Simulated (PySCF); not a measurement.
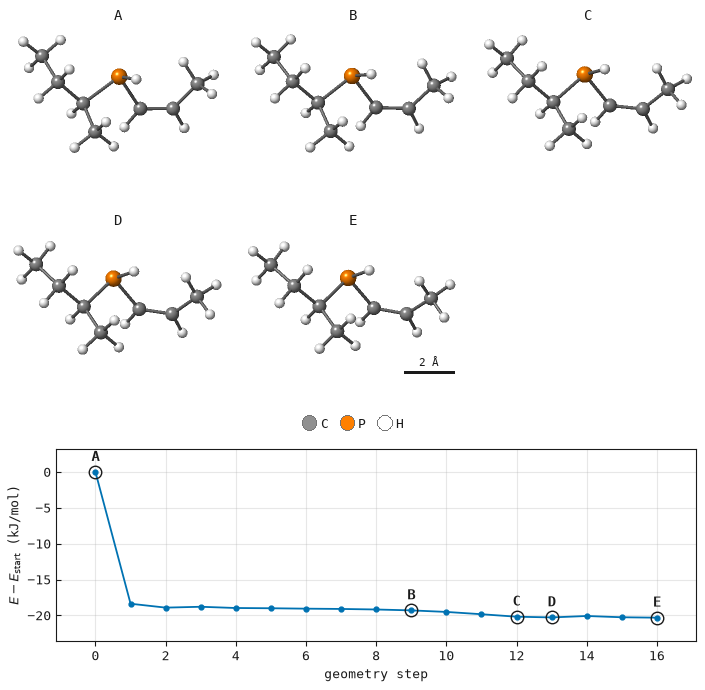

Frames of a relaxation of C7H15P, marked on the history of the run. A ball-and-stick model, seen at a tilt.

The start comes from GFN2-xTB. Its atoms were then displaced at random by about 0.01 Å.

Computed with PBE0-D3(BJ)/def2-SVP geometry optimisation, gas phase (PySCF). 

What happens along the run?

After 16 geometry steps the energy has fallen by 20.3 kJ/mol. An H atom moves most after the best rigid fit: 0.90 Å. Largest moves by element: H 0.90 Å, C 0.54 Å, P 0.48 Å. Near-neighbour distances that change, for instance: H–P 1.399 → 1.429 Å, C–P 1.911 → 1.882 Å, C–H 1.075 → 1.103 Å, C–H 1.123 → 1.098 Å. Among the angles between lasting bonds that change: C–C–P 123.6° → 130.4°, C–C–H 108.5° → 112.7°, C–P–C 96.5° → 100.6°. Among other motions, groups turn about C–P by about 40°. The run took 8.9 min on 1 thread of Arm Neoverse N1, with other jobs on the host. From step 0 to 9: an H atom moves most (0.24 Å), energy −19.3 kJ/mol. From step 9 to 12: an H atom moves most (0.32 Å), energy −0.88 kJ/mol. From step 12 to 13: an H atom moves most (0.24 Å), energy −0.10 kJ/mol. From step 13 to 16: an H atom moves most (0.20 Å), energy −0.04 kJ/mol.
